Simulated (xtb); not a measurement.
TiN₂H₄Cl₂: geometry relaxation (part 2 of 3)

Continued. System: TiN₂H₄Cl₂ (Ti(NH2)2Cl2), SMILES [NH2][Ti]([NH2])([Cl])[Cl]. Method: GFN1-xTB (xtb 6.7.1). The run did not end well. The geometry comes from this level: GFN2-xTB. The run did not end well; see the last part.

Geometry of the input (Å):
```
Ti -0.4628  0.0008  -0.3280
N  -0.4673  -0.0302  1.5041
H  0.1046  0.5049  2.1583
H  -1.0534  -0.6761  2.0374
N  1.2605  0.0309  -0.9494
H  2.0448  -0.5638  -0.6815
H  1.5948  0.7292  -1.6171
Cl -1.4710  1.7296  -1.1152
Cl -1.5502  -1.7253  -1.0087
```

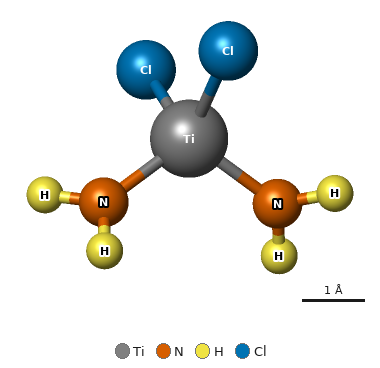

Figure 1. The input geometry (ball-and-stick view, seen at a tilt). Sticks mark near contacts.

## Output, continued
```
........................................................................
.............................. CYCLE    4 ..............................
........................................................................

 iter      E             dE          RMSdq      gap      omega  full diag
   1   -144.1572772 -0.144157E+03  0.870E+00    0.87       0.0  T
   2   -144.7299272 -0.572650E+00  0.509E+00    2.45       1.0  T
   3   -145.1152143 -0.385287E+00  0.281E+00    0.73       1.0  T
   4   -144.7854374  0.329777E+00  0.404E+00    0.50       1.0  T
   5   -145.1014867 -0.316049E+00  0.141E+00    1.00       1.0  T
   6   -145.1128699 -0.113832E-01  0.111E+00    0.70       1.0  T
   7   -145.1178819 -0.501203E-02  0.927E-01    0.49       1.0  T
   8   -145.1190739 -0.119202E-02  0.878E-01    0.44       1.0  T
   9   -145.1313727 -0.122987E-01  0.302E-01    0.07       1.0  T
  10   -145.1332805 -0.190788E-02  0.871E-02    0.09       1.0  T
  11   -145.1319801  0.130042E-02  0.254E-01    0.10       1.0  T
  12   -145.1244767  0.750346E-02  0.636E-01    0.05       1.0  T
  13   -145.1328034 -0.832674E-02  0.172E-01    0.11       1.0  T
  14   -145.1334264 -0.623044E-03  0.247E-02    0.09       1.4  T
  15   -145.1334333 -0.681565E-05  0.177E-02    0.09       1.9  T
  16   -145.1334397 -0.640192E-05  0.500E-03    0.09       6.7  T
  17   -145.1334402 -0.525407E-06  0.129E-03    0.09      25.9  T
  18   -145.1334402 -0.354469E-07  0.162E-04    0.09     205.8  T
  19   -145.1334402 -0.363798E-09  0.969E-05    0.09     344.0  T
     SCC iter.                  ...        0 min,  0.006 sec
     gradient                   ...        0 min,  0.008 sec
 * total energy  :  -131.2599429 Eh     change       -0.2720520E+02 Eh
   gradient norm :    39.7532399 Eh/α   predicted    -0.2151817E+02 ( -20.90%)
   displ. norm   :     0.9915718 α      lambda       -0.3941401E+02
   maximum displ.:     0.5711449 α      in ANC's #12, #18, #20, ...

........................................................................
.............................. CYCLE    5 ..............................
........................................................................

 iter      E             dE          RMSdq      gap      omega  full diag
   1   -226.5425035 -0.226543E+03  0.137E+01    0.05       0.0  T
   2   -226.8477677 -0.305264E+00  0.762E+00    1.69       1.0  T
   3   -226.4856477  0.362120E+00  0.758E+00    0.39       1.0  T
   4   -217.9219258  0.856372E+01  0.193E+01    0.72       1.0  T
   5   -227.0570630 -0.913514E+01  0.359E+00    0.97       1.0  T
   6   -227.2102683 -0.153205E+00  0.197E+00    0.07       1.0  T
   7   -227.1907322  0.195361E-01  0.227E+00    0.14       1.0  T
   8   -227.1919291 -0.119683E-02  0.225E+00    0.13       1.0  T
   9   -227.1436700  0.482591E-01  0.243E+00    0.11       1.0  T
  10   -227.1580421 -0.143721E-01  0.226E+00    0.29       1.0  T
  11   -227.1273544  0.306877E-01  0.252E+00    0.24       1.0  T
  12   -227.1397594 -0.124050E-01  0.238E+00    0.18       1.0  T
  13   -227.2214906 -0.817313E-01  0.136E+00    0.05       1.0  T
  14   -227.2474373 -0.259467E-01  0.811E-01    0.03       1.0  T
  15   -227.2576774 -0.102401E-01  0.470E-01    0.01       1.0  T
  16   -227.2568015  0.875908E-03  0.518E-01    0.02       1.0  T
  17   -227.2620068 -0.520523E-02  0.191E-01    0.02       1.0  T
  18   -227.2623895 -0.382753E-03  0.142E-01    0.01       1.0  T
  19   -227.2627032 -0.313653E-03  0.713E-02    0.01       1.0  T
  20   -227.2626830  0.201915E-04  0.801E-02    0.01       1.0  T
  21   -227.2628147 -0.131733E-03  0.148E-02    0.01       2.2  T
  22   -227.2628145  0.213463E-06  0.167E-02    0.01       2.0  T
  23   -227.2628202 -0.569103E-05  0.325E-03    0.01      10.3  T
  24   -227.2628196  0.587039E-06  0.657E-03    0.01       5.1  T
  25   -227.2628205 -0.903354E-06  0.114E-03    0.01      29.3  T
  26   -227.2628205 -0.202286E-07  0.605E-04    0.01      55.1  T
  27   -227.2628205 -0.686254E-08  0.251E-04    0.01     132.8  T
  28   -227.2628205 -0.357772E-09  0.213E-04    0.01     156.6  T
  29   -227.2628205 -0.880163E-09  0.747E-05    0.01     446.4  T
  30   -227.2628205 -0.115762E-09  0.174E-05    0.01    1921.2  T
     SCC iter.                  ...        0 min,  0.010 sec
     gradient                   ...        0 min,  0.006 sec
 * total energy  :  -159.2414065 Eh     change       -0.2798146E+02 Eh
   gradient norm :   247.9366267 Eh/α   predicted    -0.3908322E+02 (  39.68%)
   displ. norm   :     0.5043340 α      lambda       -0.1084968E+03
   maximum displ.:     0.3184237 α      in ANC's #16, #14, #20, ...

........................................................................
.............................. CYCLE    6 ..............................
........................................................................

 iter      E             dE          RMSdq      gap      omega  full diag
   1   -210.3722131 -0.210372E+03  0.155E+01    1.15       0.0  T
   2   -221.6589878 -0.112868E+02  0.127E+01    0.91       1.0  T
   3   -212.4905104  0.916848E+01  0.207E+01    1.45       1.0  T
   4   -222.8741772 -0.103837E+02  0.733E+00    0.78       1.0  T
   5   -224.0206486 -0.114647E+01  0.357E+00    0.69       1.0  T
   6   -223.6644309  0.356218E+00  0.415E+00    0.24       1.0  T
   7   -223.8377486 -0.173318E+00  0.355E+00    0.78       1.0  T
   8   -223.8691743 -0.314256E-01  0.339E+00    0.62       1.0  T
   9   -223.9643268 -0.951525E-01  0.240E+00    0.20       1.0  T
  10   -223.9777079 -0.133811E-01  0.242E+00    0.70       1.0  T
  11   -223.9873817 -0.967375E-02  0.240E+00    0.76       1.0  T
  12   -223.9879280 -0.546362E-03  0.223E+00    0.44       1.0  T
  13   -224.0461302 -0.582022E-01  0.176E+00    0.20       1.0  T
  14   -224.0990334 -0.529031E-01  0.108E+00    0.03       1.0  T
  15   -224.0391449  0.598884E-01  0.182E+00    0.19       1.0  T
  16   -224.1094831 -0.703382E-01  0.879E-01    0.06       1.0  T
  17   -224.0751044  0.343787E-01  0.146E+00    0.17       1.0  T
  18   -224.1057389 -0.306346E-01  0.906E-01    0.09       1.0  T
  19   -224.1116289 -0.588996E-02  0.761E-01    0.08       1.0  T
  20   -224.1147667 -0.313778E-02  0.767E-01    0.05       1.0  T
  21   -224.1098916  0.487511E-02  0.942E-01    0.14       1.0  T
  22   -224.1121395 -0.224795E-02  0.900E-01    0.13       1.0  T
  23   -224.1209882 -0.884869E-02  0.607E-01    0.09       1.0  T
  24   -224.1276363 -0.664813E-02  0.147E-01    0.05       1.0  T
  25   -224.1238008  0.383558E-02  0.452E-01    0.08       1.0  T
  26   -224.1275828 -0.378204E-02  0.156E-01    0.06       1.0  T
  27   -224.1267789  0.803899E-03  0.248E-01    0.07       1.0  T
  28   -224.1276327 -0.853779E-03  0.146E-01    0.06       1.0  T
  29   -224.1275823  0.504325E-04  0.155E-01    0.06       1.0  T
  30   -224.1280309 -0.448668E-03  0.500E-02    0.06       1.0  T
  31   -224.1280379 -0.695055E-05  0.468E-02    0.06       1.0  T
  32   -224.1280832 -0.453492E-04  0.848E-03    0.06       3.9  T
  33   -224.1280838 -0.535741E-06  0.676E-03    0.06       4.9  T
  34   -224.1280827  0.103020E-05  0.962E-03    0.06       3.5  T
  35   -224.1280835 -0.810489E-06  0.713E-03    0.06       4.7  T
  36   -224.1280846 -0.102125E-05  0.124E-03    0.06      26.9  T
  37   -224.1280844  0.154753E-06  0.307E-03    0.06      10.9  T
  38   -224.1280846 -0.196504E-06  0.421E-04    0.06      79.1  T
  39   -224.1280846 -0.164934E-08  0.358E-04    0.06      93.1  T
  40   -224.1280846 -0.246399E-08  0.896E-05    0.06     371.9  T
  41   -224.1280846 -0.146571E-09  0.272E-05    0.06    1225.5  T
     SCC iter.                  ...        0 min,  0.019 sec
     gradient                   ...        0 min,  0.010 sec
 * total energy  :  -166.5404015 Eh     change       -0.7298995E+01 Eh
   gradient norm :   166.2353975 Eh/α   predicted    -0.6804664E+02 ( 832.27%)
   displ. norm   :     0.9858428 α      lambda       -0.1548308E+03
   maximum displ.:     0.4652765 α      in ANC's #16, #18, #21, ...

........................................................................
.............................. CYCLE    7 ..............................
........................................................................

 iter      E             dE          RMSdq      gap      omega  full diag
   1   -199.1818920 -0.199182E+03  0.318E+01    5.79       0.0  T
   2   -239.4199791 -0.402381E+02  0.165E+01    1.19       1.0  T
   3   -229.6868729  0.973311E+01  0.198E+01    1.08       1.0  T
   4   -229.4236869  0.263186E+00  0.193E+01    1.57       1.0  T
   5   -205.2498410  0.241738E+02  0.229E+01    0.75       1.0  T
   6   -220.3742234 -0.151244E+02  0.193E+01    0.81       1.0  T
   7   -228.6673373 -0.829311E+01  0.165E+01    0.35       1.0  T
   8   -228.7054621 -0.381248E-01  0.165E+01    0.36       1.0  T
   9   -229.6730835 -0.967621E+00  0.166E+01    1.18       1.0  T
  10   -230.1811569 -0.508073E+00  0.165E+01    1.11       1.0  T
  11   -237.2336247 -0.705247E+01  0.146E+01    0.59       1.0  T
  12   -234.6174615  0.261616E+01  0.153E+01    0.37       1.0  T
  13   -235.2181463 -0.600685E+00  0.153E+01    0.39       1.0  T
  14   -229.5594752  0.565867E+01  0.171E+01    0.85       1.0  T
  15   -229.8796225 -0.320147E+00  0.176E+01    0.74       1.0  T
  16   -230.5488837 -0.669261E+00  0.160E+01    0.17       1.0  T
  17   -227.2344810  0.331440E+01  0.171E+01    0.14       1.0  T
  18   -228.2399582 -0.100548E+01  0.172E+01    0.82       1.0  T
  19   -227.3353336  0.904625E+00  0.181E+01    1.53       1.0  T
  20   -235.3404279 -0.800509E+01  0.140E+01    0.43       1.0  T
  21   -244.1201971 -0.877977E+01  0.593E+00    1.42       1.0  T
  22   -241.2853463  0.283485E+01  0.124E+01    1.85       1.0  T
  23   -242.5460102 -0.126066E+01  0.789E+00    1.15       1.0  T
  24   -242.8671799 -0.321170E+00  0.686E+00    0.63       1.0  T
  25   -243.3400001 -0.472820E+00  0.549E+00    0.54       1.0  T
  26   -243.0962492  0.243751E+00  0.591E+00    0.44       1.0  T
  27   -243.9846514 -0.888402E+00  0.520E+00    1.77       1.0  T
  28   -243.9331534  0.514980E-01  0.389E+00    0.73       1.0  T
  29   -244.3234615 -0.390308E+00  0.382E+00    0.93       1.0  T
  30   -244.1886824  0.134779E+00  0.309E+00    0.57       1.0  T
  31   -244.1820795  0.660290E-02  0.310E+00    0.55       1.0  T
  32   -244.1488355  0.332440E-01  0.315E+00    0.52       1.0  T
  33   -244.2050955 -0.562600E-01  0.304E+00    0.53       1.0  T
  34   -244.1403604  0.647351E-01  0.332E+00    0.39       1.0  T
  35   -244.2040918 -0.637314E-01  0.323E+00    0.41       1.0  T
  36   -244.2120546 -0.796285E-02  0.317E+00    0.42       1.0  T
  37   -244.1935375  0.185171E-01  0.319E+00    0.38       1.0  T
  38   -244.2260782 -0.325407E-01  0.309E+00    0.41       1.0  T
  39   -244.2666896 -0.406114E-01  0.289E+00    0.51       1.0  T
  40   -244.2837635 -0.170739E-01  0.284E+00    0.56       1.0  T
  41   -244.3013622 -0.175987E-01  0.287E+00    0.62       1.0  T
  42   -244.3185059 -0.171437E-01  0.294E+00    0.68       1.0  T
  43   -244.3227156 -0.420966E-02  0.297E+00    0.71       1.0  T
  44   -244.3227473 -0.317349E-04  0.298E+00    0.71       1.0  T
  45   -244.3235561 -0.808802E-03  0.290E+00    0.71       1.0  T
  46   -244.3282052 -0.464909E-02  0.266E+00    0.73       1.0  T
  47   -244.3356357 -0.743053E-02  0.235E+00    0.76       1.0  T
  48   -244.3439358 -0.830007E-02  0.207E+00    0.81       1.0  T
  49   -244.3523568 -0.842104E-02  0.182E+00    0.86       1.0  T
  50   -244.3605905 -0.823368E-02  0.157E+00    0.92       1.0  T
  51   -244.3680018 -0.741131E-02  0.131E+00    0.99       1.0  T
  52   -244.3734853 -0.548343E-02  0.107E+00    1.04       1.0  T
  53   -244.3770528 -0.356750E-02  0.855E-01    1.08       1.0  T
  54   -244.3795518 -0.249903E-02  0.650E-01    1.10       1.0  T
  55   -244.3811290 -0.157718E-02  0.450E-01    1.12       1.0  T
  56   -244.3816447 -0.515700E-03  0.323E-01    1.13       1.0  T
  57   -244.3816800 -0.353227E-04  0.270E-01    1.13       1.0  T
  58   -244.3816855 -0.553295E-05  0.246E-01    1.13       1.0  T
  59   -244.3818263 -0.140787E-03  0.219E-01    1.14       1.0  T
  60   -244.3821680 -0.341657E-03  0.171E-01    1.14       1.0  T
  61   -244.3824649 -0.296962E-03  0.117E-01    1.15       1.0  T
  62   -244.3826421 -0.177200E-03  0.779E-02    1.15       1.0  T
  63   -244.3827144 -0.722343E-04  0.570E-02    1.15       1.0  T
  64   -244.3827317 -0.173525E-04  0.443E-02    1.15       1.0  T
  65   -244.3827320 -0.262300E-06  0.352E-02    1.15       1.0  T
  66   -244.3827322 -0.189474E-06  0.299E-02    1.15       1.1  T
  67   -244.3827360 -0.378818E-05  0.246E-02    1.15       1.4  T
  68   -244.3827404 -0.448022E-05  0.199E-02    1.15       1.7  T
  69   -244.3827437 -0.329026E-05  0.168E-02    1.15       2.0  T
  70   -244.3827457 -0.200140E-05  0.129E-02    1.15       2.6  T
  71   -244.3827466 -0.833293E-06  0.619E-03    1.15       5.4  T
  72   -244.3827470 -0.406002E-06  0.226E-03    1.15      14.8  T
  73   -244.3827471 -0.944111E-07  0.749E-04    1.15      44.5  T
  74   -244.3827471 -0.152292E-07  0.138E-04    1.15     241.5  T
  75   -244.3827471 -0.974296E-09  0.459E-05    1.15     726.6  T
     SCC iter.                  ...        0 min,  0.036 sec
     gradient                   ...        0 min,  0.006 sec
 * total energy  :  -218.5734425 Eh     change       -0.5203304E+02 Eh
   gradient norm :   144.9431373 Eh/α   predicted    -0.1526543E+03 ( 193.38%)
   displ. norm   :     0.9519259 α      lambda       -0.1268349E+03
   maximum displ.:     0.7329781 α      in ANC's #12, #14, #16, ...

........................................................................
.............................. CYCLE    8 ..............................
........................................................................

 iter      E             dE          RMSdq      gap      omega  full diag
   1   -449.7014207 -0.449701E+03  0.356E+01    2.27       0.0  T
   2   -492.2122919 -0.425109E+02  0.283E+01    2.11       1.0  T
   3   -482.1207498  0.100915E+02  0.244E+01    1.49       1.0  T
   4   -451.0096359  0.311111E+02  0.301E+01    8.48       1.0  T
   5   -466.4211022 -0.154115E+02  0.230E+01    0.34       1.0  T
   6   -490.2153688 -0.237943E+02  0.131E+01    2.44       1.0  T
   7   -492.9262388 -0.271087E+01  0.113E+01    2.56       1.0  T
   8   -496.4183539 -0.349212E+01  0.723E+00    2.10       1.0  T
   9   -495.9881994  0.430154E+00  0.676E+00    0.69       1.0  T
  10   -498.5294883 -0.254129E+01  0.317E+00    0.39       1.0  T
  11   -498.5272890  0.219929E-02  0.320E+00    0.40       1.0  T
  12   -498.6825196 -0.155231E+00  0.208E+00    0.41       1.0  T
  13   -498.4693951  0.213125E+00  0.227E+00    0.29       1.0  T
  14   -498.4820911 -0.126961E-01  0.220E+00    0.28       1.0  T
  15   -498.6987016 -0.216610E+00  0.584E-01    0.21       1.0  T
  16   -498.7167680 -0.180663E-01  0.111E-01    0.21       1.0  T
  17   -498.7134445  0.332342E-02  0.354E-01    0.19       1.0  T
  18   -498.7161899 -0.274540E-02  0.161E-01    0.21       1.0  T
  19   -498.7171663 -0.976382E-03  0.554E-02    0.21       1.0  T
  20   -498.7172797 -0.113387E-03  0.396E-02    0.22       1.0  T
  21   -498.7173421 -0.624171E-04  0.271E-02    0.22       1.2  T
  22   -498.7173664 -0.243046E-04  0.908E-03    0.22       3.7  T
  23   -498.7173686 -0.215346E-05  0.180E-03    0.22      18.5  T
  24   -498.7173685  0.648229E-07  0.222E-03    0.22      15.0  T
  25   -498.7173687 -0.206971E-06  0.252E-04    0.22     132.0  T
  26   -498.7173687  0.817113E-08  0.536E-04    0.22      62.1  T
  27   -498.7173687 -0.797763E-08  0.125E-04    0.22     267.6  T
  28   -498.7173687 -0.666262E-09  0.210E-05    0.22    1587.4  T
     SCC iter.                  ...        0 min,  0.008 sec
     gradient                   ...        0 min,  0.006 sec
 * total energy  :  -418.2560863 Eh     change       -0.1996826E+03 Eh
   gradient norm :   431.2697227 Eh/α   predicted    -0.1208840E+03 ( -39.46%)
   displ. norm   :     0.9408451 α      lambda       -0.3921952E+03
   maximum displ.:     0.6054882 α      in ANC's #12, #14, #16, ...

........................................................................
.............................. CYCLE    9 ..............................
........................................................................
```

Run time: the xtb run behind this (9 atoms in its input) lasted 0.34 s of wall time on one thread of Intel Xeon at 2.7 GHz. Command: `xtb struc.xyz --gfn 1 --opt vtight > run.log`. The host was shared with other jobs, which can slow a run.
